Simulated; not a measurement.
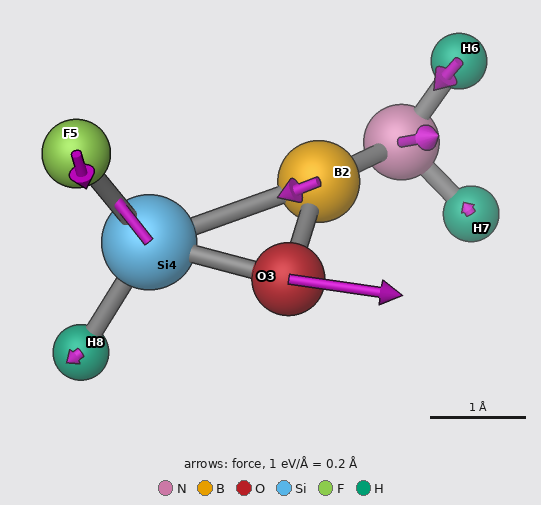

Starting geometry of BSiNH₃OF with the computed forces as purple arrows. Style: ball-and-stick. Shown at a tilt.

The run was meant to prepare an end point of a later path (inversion) calculation, from a guessed geometry; whether the relaxed structure still is that end point isn't judged here.

The calculation used RKS revPBE/6-31G* in the program.

Input
```yaml
crystal:
  periodic: [false, false, false]
  atoms:
    - { symbol: "N", position_ang: [0.7111, 1.0834, 1.3987] }
    - { symbol: B, position_ang: [0.2349, -0.1326, 0.6475] }
    - { symbol: O, position_ang: [0.5992, -1.3438, -0.0871] }
    - { symbol: Si, position_ang: [-0.5319, -0.761, -1.0445] }
    - { symbol: F, position_ang: [-1.9651, -1.7542, -0.8601] }
    - { symbol: H, position_ang: [0.39055, 0.91224, 2.45329] }
    - { symbol: H, position_ang: [1.77092, 1.03402, 1.46933] }
    - { symbol: H, position_ang: [-0.0288, -0.5317, -2.3975] }
basis:
  gaussian: { orbitals: "6-31G*" }
hamiltonian:
  xc: revpbe
relax:
  f_tol: 0.015
  max_steps: 40
```

Run as
```bash
dft run input.yaml --threads 1 --pin off --max-ram 2048MiB --backend cpu --events-out ev --progress --plain --runs-dir out
```

### Is this structure relaxed? If not, where do the atoms go?

It isn't relaxed: the largest force vector, on O atoms, is 6.15 eV/Å. The final displacements follow the starting forces only in part (cosine between the two patterns 0.36). The energy falls by 48.0 kcal/mol in 10 accepted moves (12 points after the start). The largest force component goes from 6.1 to 0.0095 eV/Å. The line search rejected the trial steps at points 7, 8 of the run, counted from 0. The largest move after the best rigid fit is that of H6, 0.81 Å. By element the largest moves are H 0.81 Å, N 0.39 Å, O 0.38 Å, B 0.25 Å, F 0.23 Å, Si 0.12 Å. Some distances before and after: O3–Si4 1.592 → 1.758 Å, Si4–F5 1.753 → 1.632 Å, N1–B2 1.507 → 1.400 Å, N1–H6 1.115 → 1.015 Å. Among the angles between lasting bonds that change: N1–B2–Si4 144.3° → 165.2°, B2–N1–H6 104.9° → 122.9°, N1–B2–O3 147.1° → 132.6°. Among other motions, torsion angles change about B2–O3 by about 45°.

Timing: the revPBE/6-31G* relaxation behind this (8 atoms in its input) needed 49 s (wall time) on one thread (processor not recorded). The program was a development build.
